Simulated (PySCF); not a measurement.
## A study: Ag(CO)(SH) (CHAgOS)

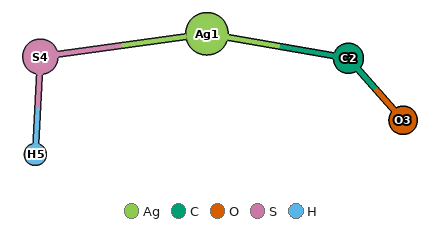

The molecule, with its atoms numbered as below. No frequency check shows the geometry to be a minimum.

Coordinates in Å:

```
Ag1      0.0455    0.2341    0.0025
C2       2.0243    0.0933    0.0015
O3       2.8743   -0.6624   -0.0076
S4      -2.1995   -0.2908   -0.0082
H5      -2.0865   -1.6115    0.0662
```

## 1. Bonding charge

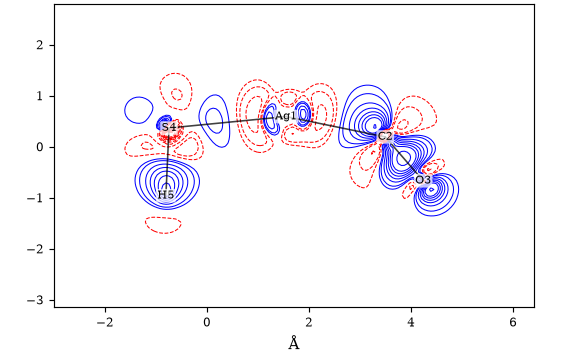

Deformation density (molecule less spherical, spin-averaged free atoms) in the molecular plane; contours at ±0.05 to ±0.8 e/Å³; solid blue lines: gain, dashed red lines: loss.

Method: TPSSh/def2-SVPD; geometry: GFN2-xTB; program: PySCF. Core potentials replace the inner electrons of Ag; spin–orbit coupling isn't included.

Q: Describe the bonding that the map shows.

A: C2–O3: +0.78 e/Å³ at the bond critical point (bond length 1.14 Å). S4–H5: +0.12 e/Å³ at the bond critical point (bond length 1.33 Å). Ag1–S4: +0.06 e/Å³ at the bond critical point (bond length 2.31 Å). Ag1–C2: +0.05 e/Å³ at the bond critical point (bond length 1.98 Å); up to 0.6 Å beside the axis the gain reaches +0.22 e/Å³. In all, 1.1 electrons gather in the regions of gain relative to the promolecule. A small or negative value marks a very polar bond, one between electron-rich atoms, whose free-atom densities already overlap strongly, a long bond to a heavier atom, or a closed-shell contact such as a hydrogen bond.

Q: Where do the Hirshfeld charges lie?

A: The highest Hirshfeld charge is on Ag1 (+0.24 e), the lowest on S4 (−0.32 e).

```tsv
atom	charge (e)
Ag1	+0.24
C2	+0.12
O3	−0.05
S4	−0.32
H5	+0.02
```

## 2. Local ionisation energy

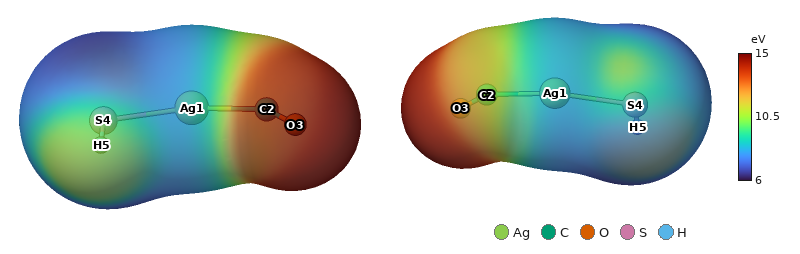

Average local ionisation energy on the surface of electron density 0.001 a.u. (back view left, front view right).

Q: Locate the minima of the map.

A: The lowest value is 6.5 eV, 2.3 Å from S4, and at like points elsewhere. For comparison, the highest occupied orbital lies at −5.9 eV.

Q: What volume does the surface enclose, and what is the dipole moment?

A: About 107 Å³; the dipole moment is 4.2 D.

## 3. Removing or adding an electron

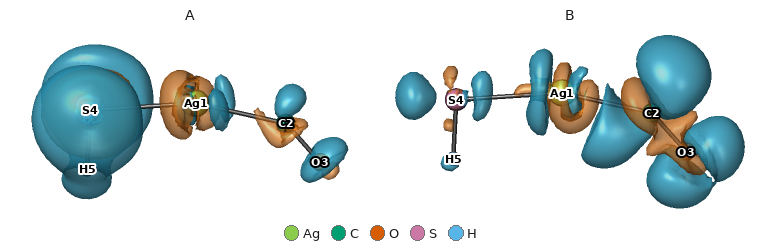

The two Fukui functions at ±0.02 e/Å³ (light blue positive, orange negative).

Method: ωB97X/def2-TZVP; geometry: GFN2-xTB; program: PySCF. Core potentials replace the inner electrons of Ag; spin–orbit coupling isn't included.

Q: Which panel is f⁻ (electron removed) and which f⁺ (electron added)?

A: A is f⁻, B is f⁺. f⁻ (Hirshfeld-condensed) is largest on S4 (0.60); the vertical ionisation energy is 8.41 eV (the stability of the cation's solution wasn't checked). f⁺ (Hirshfeld-condensed) is largest on C2 (0.35), Ag1 (0.24) and O3 (0.23); the vertical electron affinity is 0.48 eV (the stability of the anion's solution wasn't checked; rough: the basis has no diffuse functions).

Q: What chemical potential and hardness follow from the two energies?

A: μ = −(I + A)/2 = −4.45 eV and η = I − A = 7.93 eV.

Run times: of two timed runs behind this (inputs of 5 atoms), the shorter needed 30 s of wall time and the longer 2.1 min, on one thread of Intel Xeon Platinum 8175M (Skylake/Cascade Lake). The hosts were shared with other jobs, which can slow a run.
